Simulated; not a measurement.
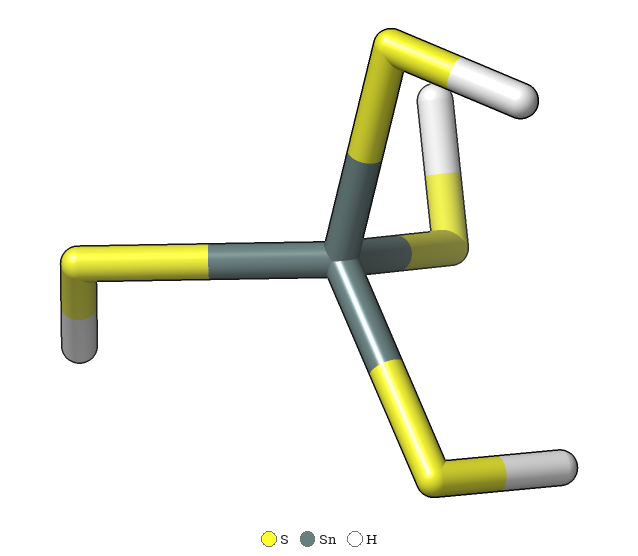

Starting geometry of the run.

Input file:

```yaml
crystal:
  periodic: [false, false, false]
  atoms:
    - {symbol: S, position_ang: [-0.407334, 1.979542, -1.303424]}
    - {symbol: Sn, position_ang: [0.248178, 0.135520, 0.073969]}
    - {symbol: S, position_ang: [2.624265, -0.057135, 0.191026]}
    - {symbol: S, position_ang: [-0.782577, -1.775338, -0.942363]}
    - {symbol: S, position_ang: [-0.406637, 0.399190, 2.358939]}
    - {symbol: H, position_ang: [-1.563257, 1.376586, -1.633654]}
    - {symbol: H, position_ang: [2.681473, -0.694457, -0.991382]}
    - {symbol: H, position_ang: [-0.775049, -2.462256, 0.213323]}
    - {symbol: H, position_ang: [-1.530664, 1.052148, 2.016466]}
basis:
  gaussian: {orbitals: def2-SVP}
hamiltonian: {xc: {name: BLYP}, dispersion: d4}
md: {timestep: 0.5 fs, n_steps: 30, ensemble: nvt_nose_hoover, temperature: 1000, initial_velocities: maxwell_boltzmann, seed: 272}
```

Command:

```sh
dft run in.yaml --threads 2 --pin off --events-out ev --progress --plain --max-ram 32768MiB --backend cpu
```

Output (its end):

```
mean field -49225.00228189 eV, -1808.9854679546 hartree, gradient 4.7e-5 eV, S^2 0.000000; 1 other end points of the search recorded, 0 dependent functions left out
the calculation of the forces begins
reference -49225.00264794 eV, -1808.9854814067 hartree; 45, 45 occupied and 73, 73 virtual orbitals, 1343 factors
md step    30: t =    15.00 fs  T =   703.6 K  F+E_penalty+E_count = -49225.72803143 eV  E_kin = 0.636611 eV  conserved = -49225.09378848 eV  (28 SCF iters, 3 dispersion substeps)
Total energy: -49225.72839748 eV, -1809.0121522101 hartree
Atom 0 at    -0.428704     2.049134    -1.290509 Å, force    -0.614479     0.001348    -0.559964 eV/Å
Atom 1 at     0.223731     0.064933     0.061894 Å, force     0.212079     2.072083     0.379261 eV/Å
Atom 2 at     2.665531     0.002488     0.241665 Å, force    -0.094798    -0.498495    -0.368221 eV/Å
Atom 3 at    -0.778622    -1.751413    -0.996032 Å, force    -0.940067    -0.489568    -1.869232 eV/Å
Atom 4 at    -0.354902     0.495107     2.393861 Å, force    -0.140368     0.052565     0.770084 eV/Å
Atom 5 at    -1.581736     1.640086    -2.005982 Å, force     0.883007    -0.054232     0.728185 eV/Å
Atom 6 at     2.627705    -0.965439    -0.742871 Å, force     0.264029     0.252556     0.192632 eV/Å
Atom 7 at    -0.514246    -2.558505    -0.000067 Å, force     0.255008    -1.047877     1.169575 eV/Å
Atom 8 at    -1.244222     1.547323     2.350588 Å, force     0.175588    -0.288381    -0.442320 eV/Å
Dipole moment:    -0.227661    -0.334553    -0.116675 e Å
```

The calculation finished and met its thresholds.

Run time: the calculation behind this (9 atoms in its input) took 60 s of wall time on 2 threads of AMD EPYC 7R13. The host was shared, so the time is rough. The program was a development build.
